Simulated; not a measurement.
# MoSi2N4/MoSi2N4 (MoSi2N4 type bilayer): the gap up the ladder of methods, part 2 of 2

Aim: the gap of MoSi2N4/MoSi2N4 (MoSi2N4 type bilayer) at several levels of theory on one structure, with the time that each takes.

Density functionals, hybrids and G0W0, plane waves, PAW. Known limits of the many-body steps: finite bands, screening cutoff and k mesh; no spin-orbit coupling in G0W0; screening cutoff under 40 eV in some runs.

So far. Step 3 (PBE+SOC on the 9×9×1 mesh): Over mesh and listed points the gap is 1.746 eV, from k = Γ to k = (0.333, 0.333, 0.000). The least direct gap found is 2.034 eV, at k = (0.333, 0.333, 0.000). PBE+SOC against PBE: 1.746 − 1.749 = −0.003 eV, with the same mesh, set of files (read in its fully relativistic form for the spin-orbit run) and cutoff, and both edges at the same k points.

### Step 5. G0W0@PBE, 6×6×1 mesh, 388 empty bands, screening to 55 eV, PAW set soft_1 files

G0W0 replaces the xc potential by a self-energy built once from the orbitals of the start. Levels are corrected in the window of bands that the input names, at points of the mesh.

This step: G0W0 on PBE, plane waves, PAW; PAW set soft_1.

Input file input.yaml:

```yaml
crystal:
  lattice:
    - [2.8930289679, 0.0, 0.0]
    - [-1.4465144839, 2.5054365801, 0.0]
    - [0.0, 0.0, 57.9]
  atoms:
    - { symbol: Mo, position: [0.0, 0.0, 0.4107182548] }
    - { symbol: "N", position: [0.3333333333, 0.6666666667, 0.4321850599] }
    - { symbol: "N", position: [0.3333333333, 0.6666666667, 0.3892432908] }
    - { symbol: Si, position: [0.3333333333, 0.6666666667, 0.4622225449] }
    - { symbol: Si, position: [0.3333333333, 0.6666666667, 0.3591929791] }
    - { symbol: "N", position: [0.6666666667, 0.3333333333, 0.4710100508] }
    - { symbol: "N", position: [0.6666666667, 0.3333333333, 0.3503666239] }
    - { symbol: Mo, position: [0.3333333333, 0.6666666667, 0.5892817452] }
    - { symbol: "N", position: [0.0, 0.0, 0.6107567092] }
    - { symbol: "N", position: [0.0, 0.0, 0.5678149401] }
    - { symbol: Si, position: [0.0, 0.0, 0.6408070209] }
    - { symbol: Si, position: [0.0, 0.0, 0.5377774551] }
    - { symbol: "N", position: [0.6666666667, 0.3333333333, 0.6496333761] }
    - { symbol: "N", position: [0.6666666667, 0.3333333333, 0.5289899492] }
  periodic: [true, true, false]
kpoints:
  mp_grid: { grid: [6, 6, 1] }
hamiltonian:
  xc: pbe
  pseudopotentials: { kind: paw, paw: { folder: soft_1 } }
scf:
  occupations: { method: fixed }
  convergence: { dr2_threshold: 1.0e-10 }
gw:
  n_empty_bands: 388
  ecut_chi: 55.0
  qp_bands: [v4, c4]
  qp_kpoints: band_edges
  screening: { model: contour_deformation }
```

The run is started by

```
$ dft run input.yaml --threads 8 --pin off --max-ram 17510MiB --backend cpu --events-out ev --progress --plain --runs-dir out
```

Numbers of over 12 decimals in the logs are rounded to 6 here.

What it wrote:

```text
[...]
Crystal: 14 atoms, lattice volume = 419.677 Å³
Basis set: ecut = 420 eV, 8173 PW (Γ)
Bands: 56, of which v1, the nominal top of the filled ones, is band 42 counted from 1 (41 counted from 0)
Symmetry: 12 space group operations
[...]
k-points: 7 of 36
[...]
0    46     -2.5620   -15.2346    -3.8084   -20.2130  0.7529    -1.3560    -1.3920  root
[...]
6    43     -3.5984   -17.2278    -3.2407   -21.5650  0.7565    -2.4766    -2.5019  root
     6    44     -3.5984   -17.2278    -3.2407   -21.5650  0.7565    -2.4766    -2.5019  root
     6    45     -1.2827   -16.0423    -5.0450   -22.2315  0.7320    -0.0857    -0.1386  root
     6    46     -1.2827   -16.0423    -5.0450   -22.2315  0.7320    -0.0857    -0.1386  root
[key lines of the parts left out:]
SCF converged after 17 iterations
Free energy (F): -15540.179779 eV
Fermi energy:    -5.346910 eV
```

Run time: 2 min. Hardware: 8 threads of Arm Neoverse V2, shared host; peak memory 4.9 GiB; 15 min of CPU time.

Numbers from this step:

```yaml
bands_summed: 430
plane_waves_in_the_screening_matrix: 389
g0w0_gap_over_the_corrected_points: 2.524 eV
k_of_the_valence_top: 0, 0, 0
k_of_the_conduction_bottom: 0.3333, 0.3333, 0
starting_gap_on_the_mesh: 1.749 eV
z_at_the_valence_top: 0.7615
z_at_the_conduction_bottom: 0.7565
least_direct_g0w0_gap_over_the_corrected_points: 2.823 eV
```

Over 6 of 7 irreducible mesh points the G0W0 gap is 2.524 eV, from k = Γ to k = (0.333, 0.333, 0.000). The PBE gap of this run on the mesh is 1.749 eV. The two states that bound the G0W0 gap lie that far apart at the start, so the correction of the gap is 2.524 − 1.749 = +0.775 eV.

### Step 6. All levels together

Each gap is the least one over the points named; times are wall times on shared hosts, not benchmarks. A G0W0 time includes the run's own self-consistent start. Runs with listed points see these and the mesh alone, so an edge that moves elsewhere is missed. Rows marked * are further runs, not shown as steps, whose inputs differ from the G0W0 step on the same start in the columns given; solver thresholds can differ too.

```csv
level,mesh,"files, cutoff","bands summed, screening",points,gap (eV),valence top,conduction bottom,least direct gap (eV),time
PBE,9×9×1,"soft_1 PAW, 420 eV",-,mesh and path,1.749,Γ,"(0.333, 0.333, 0.000)",2.091,7.2 s
PBE+SOC,9×9×1,"soft_1 PAW, 420 eV",-,mesh and listed points,1.746,Γ,"(0.333, 0.333, 0.000)",2.034,35 s
HSE06,6×6×1,"soft_1 PAW, 420 eV",-,mesh and listed points,2.312,Γ,"(0.333, 0.333, 0.000)",2.589,66 s
G0W0@PBE*,6×6×1,"soft_1 PAW, 420 eV","198, 30 eV",6 of 7 irreducible mesh points,2.584,Γ,"(0.333, 0.333, 0.000)",2.846,42 s
G0W0@PBE,6×6×1,"soft_1 PAW, 420 eV","430, 55 eV",6 of 7 irreducible mesh points,2.524,Γ,"(0.333, 0.333, 0.000)",2.823,2 min
```

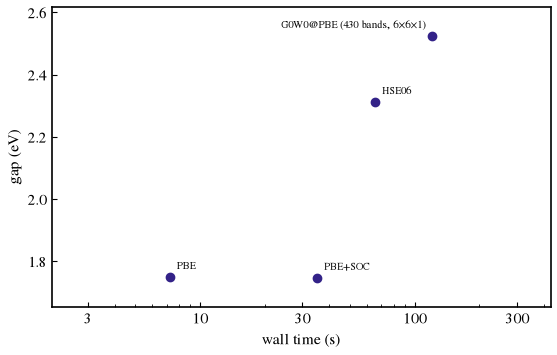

Gap against wall time for the runs shown as steps.

### Step 7. Results

- PBE, over mesh and path: 1.749 eV
- PBE+SOC, over mesh and listed points: 1.746 eV
- HSE06, over mesh and listed points: 2.312 eV
- G0W0@PBE (430 bands, 6×6×1), over 6 of 7 irreducible mesh points: 2.524 eV
- known limits: finite bands, screening cutoff and k mesh; no spin-orbit coupling in G0W0; screening cutoff under 40 eV in some runs

What this shows: The rows run from 1.746 eV (PBE+SOC) to 2.584 eV (G0W0@PBE (198 bands, 6×6×1)). They differ in mesh, bands and screening cutoff of G0W0 and the points over which the gap was sought as well as in level, so only pairs that share these are like for like. PBE+SOC against PBE: 1.746 − 1.749 = −0.003 eV, with the same mesh, set of files (read in its fully relativistic form for the spin-orbit run) and cutoff, and both edges at the same k points. The spin-orbit run sees mesh and listed points alone, so its gap is an upper bound: the coupling can move an edge off these points, and the change over the zone, its sign included where it is small, is not known. G0W0@PBE (430 bands, 6×6×1) moves the gap of its own start on the mesh by 2.524 − 1.749 = +0.775 eV, between the same two levels. Both edges that PBE shows over mesh and path lie at k points where levels were corrected. Levels at other points were not corrected, so a lower G0W0 gap elsewhere in the zone is not ruled out. What spin-orbit coupling does to the G0W0 levels was not computed, so no sum with the G0W0 gap is formed. For G0W0@PBE: from 198 bands and 30 eV to 430 bands and 55 eV the gap moves by 2.524 − 2.584 = −0.060 eV; bands and screening cutoff rise together, so their parts are not told apart. Two runs can't test a law of convergence, so the limit is not known. The G0W0 runs are scalar-relativistic. No pair of G0W0 runs that differ in the mesh alone is shown (6×6×1 is a supercell whose nearest images lie 17 Å apart), so the error from the mesh is not known here. G0W0 is shown with one set of atomic data (soft_1 PAW), so the error from the files is not known here. A screening cutoff under 40 eV is crude: G0W0@PBE with 198 bands at 30 eV.

[Paths, hosts, dates, memory and timing lines, banners, echoed tables and standing remarks are left out of the program output.]

[Logs are printed without paths, hosts, clocks, repeated set-up lines and the standing remarks that a program may print on its own settings, such as how far it seeks lower states.]

[Runs of the session that timed out or met a known fault of the program may be left out.]

[Cells called generated may have been cut or substituted from an entry of the Crystallography Open Database or the Materials Project.]

[Hosts, paths, dates, database ids (printed as entryN), source tags and the programs' standing remarks are cut or masked in the printed files.]
